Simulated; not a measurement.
```xyz
5

Ga   -0.3497    0.3166    0.2828
H    -1.4995    0.4446   -0.7718
O     1.0812   -0.6545   -0.1713
H     1.0333   -1.0348   -1.0505
H    -0.2653    0.9281    1.7109
```

The reactant side of a reaction path; geometry: PBE0-D4/def2-TZVP.

The calculation used RKS PBE0-D4/def2-TZVPP.

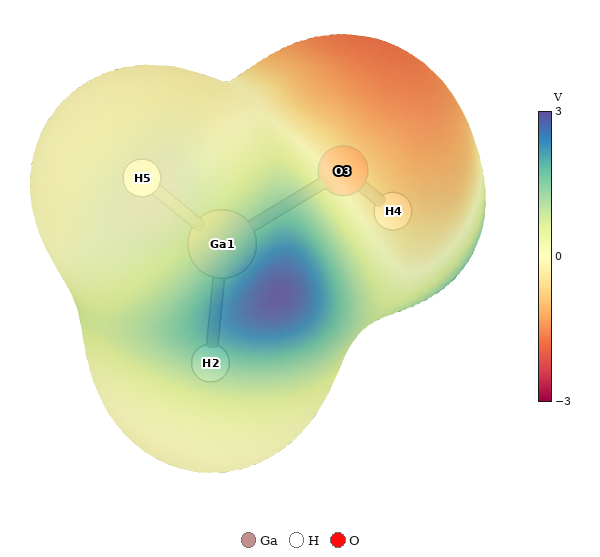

GaH3O. The electrostatic potential painted on the density surface at 0.002 e/bohr³, seen at a tilt; red is negative and blue positive.

Question: Describe the electrostatic potential map.

Answer: The most negative region (about −1.7 V) lies over O3, the most positive (about +2.9 V) over Ga1. O3 is a likely acceptor of a hydrogen bond.

Time and hardware: the PBE0-D4/def2-TZVPP run behind this (5 atoms in its input) took 1.2 s of wall time on 2 threads (processor not recorded). The program was a development build.
